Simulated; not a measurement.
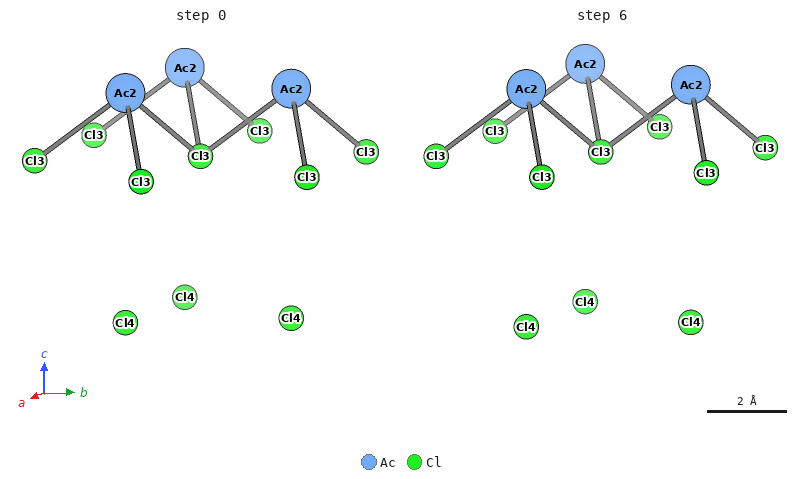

The structure of a crystal of AcCl (built on the LaCl-type type) before (left) and after (right) a relaxation, at one scale.

Style: ball-and-stick. Shown: the atoms within 5.0 Å of the atom that moves most (axes of the conventional cell (3 times the calculation's cell)), slightly off an axis. Lengths and directions refer to the drawn axes.

Case: volume × 1.040.

The calculation used an electronic-structure code, DFT PBE, scalar-relativistic, plane waves, PAW.

The input:
```yaml
crystal:
  lattice:
    - [2.1275435609, 1.2283378476, 11.075321578]
    - [-2.1275435609, 1.2283378476, 11.075321578]
    - [0.0, -2.4566756952, 11.075321578]
  atoms:
    - { symbol: Ac, position: [0.2164294907, 0.2164294907, 0.2164294907] }
    - { symbol: Ac, position: [0.7835705093, 0.7835705093, 0.7835705093] }
    - { symbol: Cl, position: [0.3937313112, 0.3937313112, 0.3937313112] }
    - { symbol: Cl, position: [0.6062686888, 0.6062686888, 0.6062686888] }
basis:
  ecutwfc: 600
  ecutrho_ratio: 5
kpoints:
  mp_grid: { grid: [10, 10, 10] }
hamiltonian:
  xc: pbe
scf:
  occupations: { method: gaussian, width: 0.05 }
output:
  forces: true
  stress: true
  eigenvalues: true
  write_density: true
  write_potential: true
  elf: true
  volumetric_format: npy
relax:
  f_tol: 0.01
  max_steps: 40
  cell: { stress_tol: 0.1, fix: [volume] }
```

Launched with:
```bash
dft run input.yaml --threads 2 --pin off --max-ram 3072MiB --backend cpu --events-out ev --progress --plain --runs-dir out
```

> What changed between the two?

The largest moves relative to the cell, 0.078 Å, are those of Cl3 and Cl4. Cl3 goes along +c. Largest moves by element: Cl 0.078 Å, Ac 0.039 Å. The drawn cell changes at constant volume: a = b 4.255 → 4.222 Å (−0.8 %), c 33.226 → 33.746 Å (+1.6 %). Some distances before and after: Ac2–Cl3 3.092 → 3.071 Å. The space group stays R-3m (No. 166). Over 3 accepted moves (6 points after the start) the energy falls by 6.9 meV per cell of the calculation. Largest force component: 0.11 eV/Å at the start, 0.0011 eV/Å at the end. Pressure: −0.67 GPa at the start and −0.07 GPa at the end. The line search rejected the trial steps at points 1, 2 of the run, counted from 0. The SCF was repeated once at an unchanged geometry on a basis and grid sized afresh for the cell, which shifted the energy by less than 0.05 meV per cell of the calculation at most. The run took 2.4 min on 2 threads of AMD EPYC 9R45 96-Core Processor (Zen 5), with other jobs on the host, peak memory 1.4 GiB.
